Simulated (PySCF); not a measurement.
C3H5Cl2NSi (SMILES [H]/N=C\C(=C)[SiH](Cl)Cl)

```xyz
12

C    -0.0446    1.7509   -0.0065
C    -0.1696    0.4215    0.0305
C    -1.5213   -0.1544    0.0631
N    -1.8682   -1.3620    0.0731
Si    1.3350   -0.7385    0.0429
Cl    3.0136    0.3741    0.1741
Cl    1.3826   -1.8116   -1.6694
H    -0.9073    2.4000   -0.0125
H     0.9160    2.2375   -0.0332
H    -2.3334    0.5699    0.0810
H    -1.1087   -2.0405    0.0477
H     1.3070   -1.6477    1.1832
```

Geometry: GFN2-xTB.

These are results of PBE0/def2-SVPD, SCF density, gas phase (PySCF), not measurements.

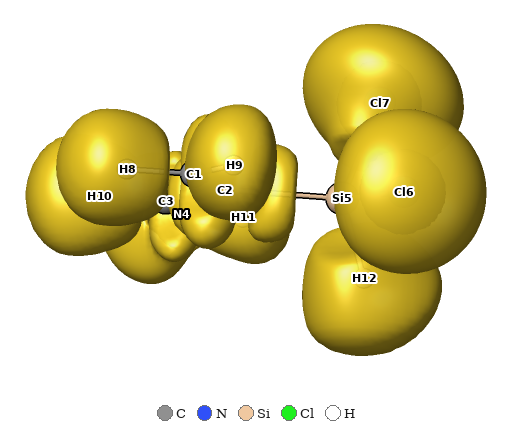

Figure 1. Isosurface of the ELF at 0.75 (yellow), seen from one side. Only the valence region is drawn (cores and ρ < 0.01 e/Å³ removed).

> Identify the bonds, lone pairs and shells in this picture.

The surface consists of two regions between bonded C–C atoms (shared pairs), one region between bonded C–Si atoms (shared pairs), four regions around hydrogen nuclei, two regions on Cl in which the atom's valence shell and bonds are merged and one joined region spread over several atoms (H, N), in which their bonds and any lone pairs are merged.


C–N (1.26 Å): the ELF peaks at about 0.90 between the atoms: a short, multiple covalent bond. C–C (1.34 Å): the ELF peaks at about 0.95 between the atoms (a multiple bond).

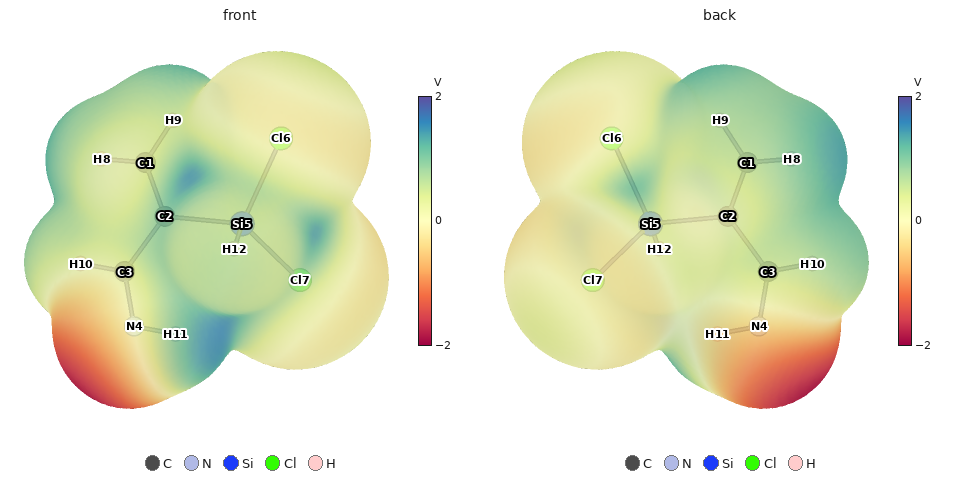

Figure 2. The molecular electrostatic potential painted on the density surface at 0.002 e/bohr³, seen from the front and from behind; the colour scale runs from red (negative) to blue (positive).

> Which sites attract a positive test charge, and which a negative one?

A positive charge is drawn to the negative regions and a negative charge to the positive ones. The most negative region (about −1.8 V) lies over N4, the most positive (about +1.5 V) over Si5 and H11. Cl7 shows a σ-hole: about +0.4 V at the tip opposite its bond, against about −0.1 V on its flanks. N4 is a likely acceptor of a hydrogen bond.

> What dipole moment does the calculation give?

Its dipole moment is 2.14 D.

A run of the TDDFT PBE0/def2-SVPD calculation behind this (12 atoms in its input) took 62 s on one thread of Arm Neoverse N1, with a peak memory of 0.81 GiB. The host was shared, so the time is rough.
